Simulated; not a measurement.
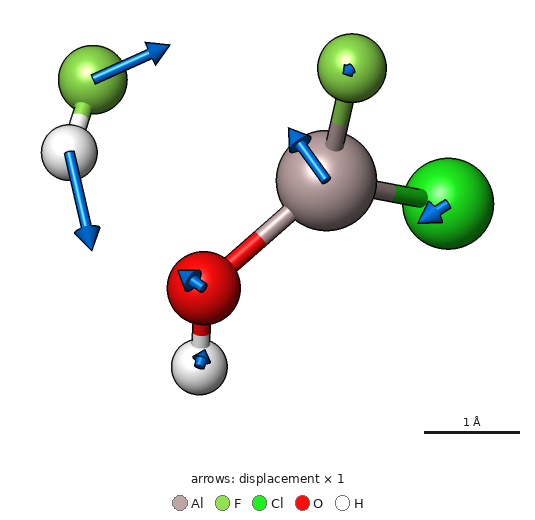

A relaxation of AlH2OClF2. The starting structure is drawn; blue arrows show the displacements, at their true length. The two geometries are superimposed by the best rigid fit.

A ball-and-stick model, seen face on.

The run was meant to prepare an end point of a later path (reaction) calculation, from a guessed geometry; whether the relaxed structure still is that end point isn't judged here.

Computed with an electronic-structure code, RKS r2SCAN-D4/def2-SVP. Set-up: no spin polarisation; force threshold 0.03 eV/Å; at most 50 steps.

**What did the optimiser do to the structure, and how much energy did it gain?**

The atom that moves furthest after the best rigid fit is an H atom (1.14 Å). By element the largest moves are H 1.14 Å, F 0.90 Å, Al 0.75 Å, Cl 0.40 Å, O 0.39 Å. Among the contacts that change: F–H 0.929 → 2.477 Å, H–O 2.203 → 0.973 Å, Al–F 2.875 → 1.671 Å, Al–O 1.747 → 1.953 Å. New bonds form, among them: Al–F (2.88 → 1.67 Å), H–O (2.20 → 0.97 Å). Bonds break, among them: F–H (0.93 → 2.48 Å). Among the angles between lasting bonds that change: Cl–Al–O 121.5° → 98.4°, F–Al–O 117.4° → 105.5°, Al–O–H 120.0° → 112.5°. Over 19 accepted moves (21 points after the start) the energy falls by 1.608 eV. The largest force component goes from 0.95 to 0.024 eV/Å. The line search rejected the trial steps at points 11, 19 of the run, counted from 0. The run took 32 s on 2 threads of Intel(R) Xeon(R) 6975P-C (Granite Rapids) (shared host), peak memory 0.19 GiB.

Limits of the set-up: the start holds two separate molecules, 2.2 Å apart at their closest, whose relative position is a soft coordinate.
